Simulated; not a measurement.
# From LDA to G0W0: MoSeO (2H monolayer (Janus)), part 2 of 2

Aim: the quasiparticle gap of MoSeO (2H monolayer (Janus)), starting from LDA.

LDA, then G0W0 on it, plane waves, PAW. Known limits of the many-body steps: finite bands, screening cutoff and k mesh; no spin-orbit coupling in G0W0; screening cutoff under 40 eV in some runs; crude mesh.

So far. Step 3 (The LDA band structure): Over mesh and path the gap is 0.879 eV, from k = Γ to k = (0.333, 0.333, 0.000). The least direct gap found is 2.116 eV, at k = (0.111, 0.111, 0.000). The program's warnings for this run: xc potential rough in thin density.

In doubt: masses and optical values from hybrid runs of this build are listed as unsure (in some of the runs), which bears on the screening that GW takes from such a start.

## (4) One-shot GW

G0W0 replaces the xc potential by a self-energy built once from the orbitals of the start. Levels are corrected in the window of bands that the input names, at points of the mesh.

This step: G0W0 on LDA, plane waves, PAW; PAW set soft_1.

input.yaml reads:

```yaml
crystal:
  lattice:
    - [3.0092173086, 0.0, 0.0]
    - [-1.5046086543, 2.6060586348, 0.0]
    - [0.0, 0.0, 28.9]
  atoms:
    - { symbol: Mo, position: [0.3333333333, 0.6666666667, 0.5115069025] }
    - { symbol: O, position: [0.6666666667, 0.3333333333, 0.5492521945] }
    - { symbol: Se, position: [0.6666666667, 0.3333333333, 0.4507478055] }
  periodic: [true, true, false]
kpoints:
  mp_grid: { grid: [6, 6, 1] }
hamiltonian:
  xc: lda
  pseudopotentials: { kind: paw, paw: { folder: soft_1 }, xc_functional: pbe }
scf:
  occupations: { method: fixed }
  convergence: { dr2_threshold: 1.0e-10 }
gw:
  n_empty_bands: 439
  ecut_chi: 90.0
  qp_bands: [v2, c2]
  qp_kpoints: band_edges
  screening: { model: contour_deformation }
```

The run is started by

```sh
dft run input.yaml --threads 4 --pin off --max-ram 17510MiB --backend cpu --events-out ev --progress --plain --runs-dir out
```

Numbers of over 12 decimals in the logs are rounded to 6 here.

Output:

```text
[...]
Crystal: 3 atoms, lattice volume = 226.639 Å³
Basis set: ecut = 420 eV, 4309 PW (Γ)
Bands: 22, of which v1, the nominal top of the filled ones, is band 18 counted from 1 (17 counted from 0)
Symmetry: 6 space group operations
[...]
k-points: 7 of 36 (time reversal used)
[...]
SCF iter   1: F=—  HF=-10785.305940 eV  |F-HF|=—  |Δ(HF+E_count)|=         —  Δρ=6.52e-2  dr2=1.19e1  ethr=3.10e-3  ⟨swp⟩=7.6  Hψ=924  notcnv=0  defer=14
[...]
SCF iter  15: F=-10782.376968 eV  HF=-10782.376968 eV  |F-HF|=4.37e-11  |Δ(HF+E_count)|=  6.18e-11  Δρ=7.13e-8  dr2=1.87e-11  ethr=1.00e-12  ⟨swp⟩=9.9  Hψ=1005  notcnv=0
SCF 1 converged in 15 iterations: F = -10782.376968 eV  dr2 = 1.87e-11
[...]
G₀W₀ screening: q 1/7
[... further progress lines ...]
SCF converged after 15 iterations
Free energy (F): -10782.376968 eV
[...]
Internal energy: -10782.376968 eV  (E = F + TS)
E sigma→0 (E₀):  -10782.376968 eV
Fermi energy:    -5.502906 eV
[...]
--- Band table (eV; the first three rows and the last of 7) ---
  k-point 0: bands = [... 14 lower, -9.4560, -7.2308, -7.2308, -5.5029, -3.3493, -3.3493, -2.3762, -2.3762]
  k-point 1: bands = [... 14 lower, -9.2843, -8.1543, -7.5083, -6.0258, -3.8786, -3.2937, -3.0888, -2.2992]
  k-point 2: bands = [... 14 lower, -10.3894, -8.6462, -7.4802, -6.9083, -4.2697, -3.5825, -2.5656, -1.7137]
  k-point 6: bands = [... 14 lower, -10.4619, -9.7114, -8.5987, -6.7433, -4.6231, -3.1792, -2.2424, -1.7544]
--- G₀W₀: contour deformation, 7 samples at zero and on the imaginary axis and 2 off it, 36 q-points, 439 empty bands' worth ---
  eigenvalues of the whole cell's RPA ε∞ on this k-mesh (on a slab, of 1 + 4πα/V) = 1.1514, 3.8405, 3.8405; static W/v taken at q = 0 is 0.478126
  gw.qp_kpoints: band_edges: 7 of 7 stored k-points solved, in 1 pass; an edge of the gap read off the rows below is read off those points alone
    ik  band        ε_KS         Σx   Σc(E_QP)       V_xc       Z   E_QP_lin       E_QP  E_QP is
     0    17     -7.2308   -21.1055     1.1553   -20.0726  0.7164    -7.1088    -7.1084  root
     0    18     -5.5029   -21.1637     1.2457   -20.0704  0.7092    -5.3509    -5.3505  root
     0    19     -3.3493   -16.7219    -4.3183   -22.0518  0.7040    -2.3019    -2.3377  root
     0    20     -3.3493   -16.7219    -4.3183   -22.0518  0.7040    -2.3019    -2.3377  root
     1    17     -7.5083   -20.5768     1.2078   -19.4355  0.7167    -7.4417    -7.4418  root
     1    18     -6.0258   -21.8719     1.5685   -20.4601  0.7066    -5.8697    -5.8691  root
     1    19     -3.8786   -14.3612    -3.9856   -19.2210  0.7257    -2.9771    -3.0045  root
     1    20     -3.2937   -16.4338    -4.0412   -21.4029  0.7047    -2.3338    -2.3658  root
     2    17     -7.4802   -20.3160     1.5298   -18.7438  0.7225    -7.5227    -7.5226  root
     2    18     -6.9083   -21.1931     1.8395   -19.4515  0.7008    -6.8107    -6.8105  root
     2    19     -4.2697   -14.5777    -4.0421   -19.5016  0.7202    -3.3600    -3.3879  root
     2    20     -3.5825   -16.3026    -4.2648   -21.5077  0.7094    -2.6103    -2.6421  root
     3    17     -7.2903   -20.3379     1.8085   -18.4252  0.7285    -7.3948    -7.3946  root
     3    18     -6.6758   -21.1915     1.8549   -19.4094  0.7061    -6.6031    -6.6029  root
     3    19     -4.0783   -14.7765    -4.4693   -20.1391  0.7102    -3.1525    -3.1849  root
     3    20     -3.4781   -17.0204    -4.7064   -22.7281  0.7021    -2.4364    -2.4768  root
     4    17     -8.1347   -19.3338     1.6939   -17.5129  0.7179    -8.2620    -8.2617  root
     4    18     -6.5907   -21.5362     1.6880   -19.9707  0.7090    -6.4685    -6.4681  root
     4    19     -4.3650   -14.7575    -3.8249   -19.4721  0.7253    -3.4506    -3.4753  root
     4    20     -3.5247   -15.3955    -4.3904   -20.6780  0.7062    -2.6003    -2.6327  root
     5    17     -8.4996   -21.2953     2.8906   -18.2341  0.7016    -8.6711    -8.6703  root
     5    18     -6.6487   -20.6612     1.2622   -19.5119  0.7142    -6.5361    -6.5358  root
     5    19     -4.2620   -15.3432    -4.0726   -20.3086  0.7120    -3.3385    -3.3693  root
     5    20     -3.4039   -16.0720    -4.5749   -21.5984  0.7022    -2.4174    -2.4524  root
     6    17     -8.5987   -22.4183     3.3058   -18.9879  0.6889    -8.7237    -8.7233  root
     6    18     -6.7433   -19.8382     0.7140   -19.2830  0.7180    -6.5850    -6.5844  root
     6    19     -4.6231   -16.1670    -3.9884   -21.0827  0.7107    -3.6677    -3.6957  root
     6    20     -3.1792   -14.6817    -4.3337   -19.9252  0.7095    -2.2414    -2.2694  root
```

Run time: 4.1 min. Hardware: 4 threads of Arm Neoverse V1, shared host; peak memory 3.6 GiB; 16 min of CPU time.

Numbers from this step:

- bands summed: 457
- plane waves in the screening matrix: 447
- q-points in the mesh: 36
- G0W0 gap over the corrected points: 1.655 eV
- k of the valence top: 0, 0, 0
- k of the conduction bottom: 0.3333, 0.3333, 0
- starting gap on the mesh: 0.8798 eV
- Z at the valence top: 0.7092
- Z at the conduction bottom: 0.7107
- least direct G0W0 gap over the corrected points: 2.865 eV

Over all 7 irreducible mesh points the G0W0 gap is 1.655 eV, from k = Γ to k = (0.333, 0.333, 0.000). The LDA gap of this run on the mesh is 0.880 eV. The two states that bound the G0W0 gap lie that far apart at the start, so the correction of the gap is 1.655 − 0.880 = +0.775 eV. The start of this run differs from the step before in mesh (9×9×1 and 6×6×1). The program's warnings for this run: metallic iterate.

Labels follow the order of the start: v1 is the top filled band, c1 the lowest empty one; levels that stay degenerate share a row, the window can cut a multiplet, doubted levels are not marked in this list, bands outside the window were not corrected, and the list may be a part of the corrected levels. The levels before and after the correction (eV, zero at the valence-band top of each column):

|  | conduction bottom | valence top |
| --- | --- | --- |
| Kohn-Sham | 0.88 | 0.00 |
| G0W0 | 1.65 | 0.00 |

|  | level | occupation | energy (eV) |
| --- | --- | --- | --- |
| Kohn-Sham | Γ v2 | 2 | -1.728 |
| Kohn-Sham | Γ v1 | 2 | 0.000 |
| Kohn-Sham | Γ c1-c2 | 0 | 2.154 |
| Kohn-Sham | (0.333 0.333 0) v2 | 2 | -3.096 |
| Kohn-Sham | (0.333 0.333 0) v1 | 2 | -1.240 |
| Kohn-Sham | (0.333 0.333 0) c1 | 0 | 0.880 |
| Kohn-Sham | (0.333 0.333 0) c2 | 0 | 2.324 |
| G0W0 | Γ v2 | 2 | -1.758 |
| G0W0 | Γ v1 | 2 | 0.000 |
| G0W0 | Γ c1-c2 | 0 | 3.013 |
| G0W0 | (0.333 0.333 0) v2 | 2 | -3.373 |
| G0W0 | (0.333 0.333 0) v1 | 2 | -1.234 |
| G0W0 | (0.333 0.333 0) c1 | 0 | 1.655 |
| G0W0 | (0.333 0.333 0) c2 | 0 | 3.081 |

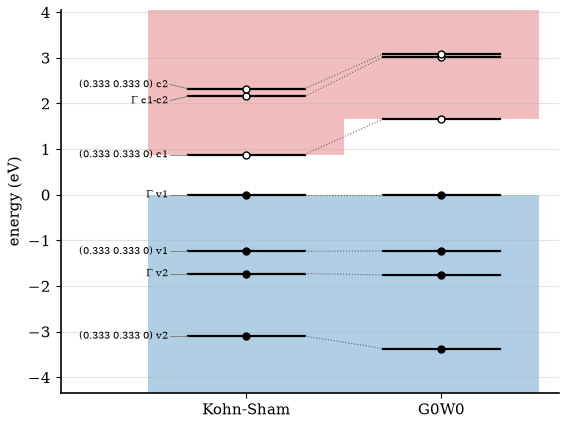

Levels before and after the correction. Shaded: valence and conduction bands. Filled marks are occupied levels, open marks empty ones.

The parts of the quasiparticle energy for the two states that bound the G0W0 gap, in eV on the run's own scale (QP = start + Σx + Σc − Vxc, with Σc at the quasiparticle energy):

| edge | k | band | start | Σx | Σc | Vxc | Z | QP |
| --- | --- | --- | --- | --- | --- | --- | --- | --- |
| valence top | Γ | 18 | −5.503 | −21.164 | 1.246 | −20.070 | 0.709 | −5.351 |
| conduction bottom | (0.333, 0.333, 0.000) | 19 | −4.623 | −16.167 | −3.988 | −21.083 | 0.711 | −3.696 |

## (5) Spin-orbit coupling in LDA

This run has two-component orbitals with spin-orbit coupling.

This step: DFT, LDA with spin-orbit coupling, plane waves, PAW; PAW set soft_1.

input.yaml reads:

```yaml
crystal:
  lattice:
    - [3.0092173086, 0.0, 0.0]
    - [-1.5046086543, 2.6060586348, 0.0]
    - [0.0, 0.0, 28.9]
  atoms:
    - { symbol: Mo, position: [0.3333333333, 0.6666666667, 0.5115069025] }
    - { symbol: O, position: [0.6666666667, 0.3333333333, 0.5492521945] }
    - { symbol: Se, position: [0.6666666667, 0.3333333333, 0.4507478055] }
  periodic: [true, true, false]
kpoints:
  mp_grid: { grid: [9, 9, 1] }
  band_path:
    path:
      - [0, 0, 0]
      - [0.5, 0, 0]
      - [0.3333333333333, 0.3333333333333, 0]
      - [0, 0, 0]
    npoints: 10
hamiltonian:
  xc: lda
  pseudopotentials: { kind: paw_fr, paw: { folder: soft_1 }, xc_functional: pbe }
scf:
  occupations: { method: fermi_dirac, width: 0.02 }
  n_extra_bands: 10
magnetization:
  noncollinear: true
  spin_orbit: true
output:
  eigenvalues: true
  forces: true
  stress: true
```

Output:

```text
[...]
non-collinear run that drives no moment, with spin-orbit: no starting moment large enough to seed its density (crystal.atoms[].spin), no starting occupations that ask for one, no magnetisation constraint and no magnetic field, so the semilocal B_xc is pinned to zero
Crystal: 3 atoms, lattice volume = 226.639 Å³
Basis set: ecut = 420 eV, 4309 PW (Γ)
Bands: 46, of which v1, the nominal top of the filled ones, is band 36 counted from 1 (35 counted from 0)
Symmetry: 6 space group operations + 6 with time reversal
[...]
k-points: 12 of 81 (time reversal used)
Projection manifold: j_resolved (fully-relativistic pseudo-atomic orbitals)
[...]
SCF iter   1: F=—  HF=-10786.592998 eV  |F-HF|=—  |Δ(HF+E_count)|=         —  Δρ=6.52e-2  dr2=1.19e1  dr2_m=0.00e0 (ungated)  ethr=3.10e-3  |M|=0.00e0 ∫|m|=0.00e0 μB  |m|>n=0.0e0 m-floor=0.0e0 τ_xc=0.0e0  β_m=0.30  ⟨swp⟩=18.2  Hψ=4601  notcnv=0  defer=1
[...]
spin=Noncollinear: Resta preconditioning applied to the charge; magnetization (m_x, m_y, m_z) channels mix plain (no charge-response kernel on spin).
SCF iter   2: F=—  HF=-10783.899423 eV  |F-HF|=—  |Δ(HF+E_count)|=    2.69e0  Δρ=2.06e-2  dr2=7.81e-1  dr2_m=0.00e0 (ungated)  ethr=3.10e-3  |M|=0.00e0 ∫|m|=0.00e0 μB  |m|>n=0.0e0 m-floor=0.0e0 τ_xc=0.0e0  β_m=0.30  ⟨swp⟩=4.9  Hψ=1539  notcnv=0  defer=24
[...]
SCF iter  10: F=-10783.657542 eV  HF=-10783.657542 eV  |F-HF|=9.78e-9  |Δ(HF+E_count)|=   2.24e-7  Δρ=3.53e-6  dr2=2.24e-8  dr2_m=0.00e0 (ungated)  ethr=2.78e-10  |M|=0.00e0 ∫|m|=0.00e0 μB  |m|>n=0.0e0 m-floor=0.0e0 τ_xc=0.0e0  ⟨swp⟩=25.7  Hψ=4132  notcnv=0
SCF 1 converged in 10 iterations: F = -10783.657542 eV  dr2 = 2.24e-8
[...]
SCF converged after 10 iterations
Magnetization: |M| = 0.0000 μB,  M = (+0.0000, +0.0000, +0.0000) μB
Absolute magnetization: 0.0000 μB (∫|m|)
  site 0: m = (+0.0000, +0.0000, +0.0000) μB, |m| = 0.0000 μB  (R = 0.85 Å)
  site 1: m = (+0.0000, +0.0000, +0.0000) μB, |m| = 0.0000 μB  (R = 0.85 Å)
  site 2: m = (+0.0000, +0.0000, +0.0000) μB, |m| = 0.0000 μB  (R = 1.02 Å)
Free energy (F): -10783.657542 eV
[...]
Internal energy: -10783.657542 eV  (E = F + TS)
E sigma→0 (E₀):  -10783.657542 eV
Fermi energy:    -5.070638 eV
[...]
--- Forces (eV/Å), atoms counted from 1 ---
  atom   1  Mo    -0.00000000     0.00000000     0.00849181
  atom   2  O     -0.00000000     0.00000000    -0.00418930
  atom   3  Se    -0.00000000     0.00000000    -0.00447289
  max |Σ_I F_I| component: 1.70e-4 eV/Å
--- 2D stress c σ (N/m, compression-positive) ---
        0.020105       0.000000       0.000000
        0.000000       0.020105       0.000000
        0.000000       0.000000       0.000000
  P = ½ c Tr σ = 0.0201 N/m
--- Band table (eV; the first three rows and the last of 12) ---
  k-point 0: bands = [... 32 lower, -7.1897, -7.1897, -5.5001, -5.5001, -3.3555, -3.3555, -3.3421, -3.3421, ... 6 higher]
  k-point 1: bands = [... 32 lower, -7.3992, -7.3692, -5.7127, -5.7099, -3.5481, -3.4782, -3.2727, -3.2278, ... 6 higher]
  k-point 2: bands = [... 32 lower, -7.5874, -7.5511, -6.4294, -6.4029, -4.2070, -4.1448, -3.4303, -3.4095, ... 6 higher]
  k-point 11: bands = [... 32 lower, -8.6102, -8.5895, -6.8178, -6.6647, -4.6360, -4.6114, -3.1975, -3.1584, ... 6 higher]
  ° read free of the cell's end (the report's vacuum.weakly_bound_levels)
```

It took 31 s on 4 threads; peak memory 1.1 GiB.

This step gave:

| Quantity | Value |
| --- | --- |
| filled bands | 36 |
| gap | 0.8641 eV |
| valence top at | Γ |
| conduction bottom at | K |
| least direct gap | 2.029 eV |
| cell height | 28.9 Å |
| thickness between outer atoms | 2.847 Å |
| ionisation potential (top face) | 6.657 eV |
| electron affinity (top face) | 5.792 eV |

Over mesh and path the gap is 0.864 eV, from k = Γ to k = (0.333, 0.333, 0.000). The least direct gap found is 2.029 eV, at k = (0.333, 0.333, 0.000). LDA+SOC against LDA: 0.864 − 0.879 = −0.015 eV, with the same mesh, set of files (read in its fully relativistic form for the spin-orbit run) and cutoff, and both edges at the same k points.

## (6) Side by side

Each gap is the least one over the points named; times are wall times on shared hosts, not benchmarks. A G0W0 time includes the run's own self-consistent start. Rows marked * are further runs, not shown as steps, whose inputs differ from the G0W0 step on the same start in the columns given; solver thresholds can differ too.

| level | mesh | files, cutoff | bands summed, screening | points | gap (eV) | valence top | conduction bottom | least direct gap (eV) | time |
| --- | --- | --- | --- | --- | --- | --- | --- | --- | --- |
| LDA | 9×9×1 | soft_1 PAW, 420 eV | - | mesh and path | 0.879 | Γ | (0.333, 0.333, 0.000) | 2.116 | 5.1 s |
| LDA+SOC | 9×9×1 | soft_1 PAW, 420 eV | - | mesh and path | 0.864 | Γ | (0.333, 0.333, 0.000) | 2.029 | 31 s |
| G0W0@LDA* | 6×6×1 | soft_1 PAW, 420 eV | 90, 27 eV | all 7 irreducible mesh points | 1.890 | Γ | (0.333, 0.333, 0.000) | 2.870 | 15 s |
| G0W0@LDA* | 6×6×1 | soft_1 PAW, 420 eV | 222, 54 eV | all 7 irreducible mesh points | 1.684 | Γ | (0.333, 0.333, 0.000) | 2.879 | 52 s |
| G0W0@LDA | 6×6×1 | soft_1 PAW, 420 eV | 457, 90 eV | all 7 irreducible mesh points | 1.655 | Γ | (0.333, 0.333, 0.000) | 2.865 | 4.1 min |
| G0W0@LDA* | 6×6×1 | soft_1 PAW, 420 eV | 825, 135 eV | all 7 irreducible mesh points | 1.676 | Γ | (0.333, 0.333, 0.000) | 2.878 | 18 min |
| G0W0@LDA* | 9×9×1 | soft_1 PAW, 420 eV | 222, 54 eV | 11 of 12 irreducible mesh points | 1.683 | Γ | (0.333, 0.333, 0.000) | 2.877 | 2.8 min |
| G0W0@LDA* | 3×3×1 | soft_1 PAW, 420 eV | 222, 54 eV | all 3 irreducible mesh points | 1.598 | Γ | (0.333, 0.333, 0.000) | 2.746 | 14 s |

## (7) Summary of results

| Quantity | Value |
| --- | --- |
| LDA gap over mesh and path | 0.879 eV, from k = Γ to k = (0.333, 0.333, 0.000) |
| G0W0@LDA gap over all 7 irreducible mesh points | 1.655 eV, from k = Γ to k = (0.333, 0.333, 0.000) |
| LDA+SOC gap over mesh and path | 0.864 eV |
| GW settings | 6×6×1 mesh, 439 empty bands, screening to 90 eV, PAW set soft_1 files |
| known limits | finite bands, screening cutoff and k mesh; no spin-orbit coupling in G0W0; screening cutoff under 40 eV in some runs; crude mesh |

In words: Over all 7 irreducible mesh points the G0W0 gap is 1.655 eV, from k = Γ to k = (0.333, 0.333, 0.000). The LDA gap of this run on the mesh is 0.880 eV. The two states that bound the G0W0 gap lie that far apart at the start, so the correction of the gap is 1.655 − 0.880 = +0.775 eV. The valence state moves by −5.351 − (−5.503) = +0.152 eV and the conduction state by −3.696 − (−4.623) = +0.927 eV, on the run's own scale; with 90 bands the edge states move by +0.555 and +1.566 eV, so the split between the edges depends on the bands and cutoff. Both edges that LDA shows over mesh and path lie at k points where levels were corrected. Levels at other points were not corrected, so a lower G0W0 gap elsewhere in the zone is not ruled out. From 90 bands and 27 eV to 825 bands and 135 eV the gap moves by 1.676 − 1.890 = −0.214 eV (rung by rung 1.890, 1.684, 1.655, 1.676 eV); bands and screening cutoff rise together, so their parts are not told apart. The gap turns back along the series (1.890, 1.684, 1.655, 1.676 eV), so no line is drawn and the limit is not known. With the 9×9×1 mesh in place of the 6×6×1 mesh and all else as in the G0W0@LDA row with 222 bands, the gap differs by 1.683 − 1.684 = −0.001 eV, and that of the start by 0.879 − 0.880 = −0.001 eV. With the 3×3×1 mesh in place of the 6×6×1 mesh and all else as in the G0W0@LDA row with 222 bands, the gap differs by 1.598 − 1.684 = −0.086 eV, and that of the start by 0.888 − 0.880 = +0.008 eV. G0W0 on other starts in this series, not shown as steps and not all at these settings: 1.867 eV on HSE06 (6×6×1, soft_1 PAW, 222 bands, 54 eV). LDA+SOC against LDA: 0.864 − 0.879 = −0.015 eV, with the same mesh, set of files (read in its fully relativistic form for the spin-orbit run) and cutoff, and both edges at the same k points. What spin-orbit coupling does to the G0W0 levels was not computed, so no sum with the G0W0 gap is formed. For the G0W0 step: the program's warnings for this run: metallic iterate. For the further run with 90 bands on the 6×6×1 mesh, the program warns: metallic iterate. For the further run with 222 bands on the 6×6×1 mesh, the program warns: metallic iterate. For the further run with 825 bands on the 6×6×1 mesh, the program warns: metallic iterate. For the further run with 222 bands on the 9×9×1 mesh, the program warns: metallic iterate. For the further run with 222 bands on the 3×3×1 mesh, the program warns: metallic iterate. The G0W0 runs are scalar-relativistic. G0W0 is shown with one set of atomic data (soft_1 PAW), so the error from the files is not known here. A screening cutoff under 40 eV is crude: G0W0@LDA with 90 bands at 27 eV. The 3×3×1 mesh is crude for this cell: the images of its supercell lie only 9 Å apart.

[Paths, hosts, dates, memory and timing lines, banners, echoed tables and standing remarks are left out of the program output.]

[Logs are printed without paths, hosts, clocks, repeated set-up lines and the standing remarks that a program may print on its own settings, such as how far it seeks lower states.]

[Runs of the session that timed out or met a known fault of the program may be left out.]

[Cells called generated may have been cut or substituted from an entry of the Crystallography Open Database or the Materials Project.]

[Hosts, paths, dates, database ids (printed as entryN), source tags and the programs' standing remarks are cut or masked in the printed files.]
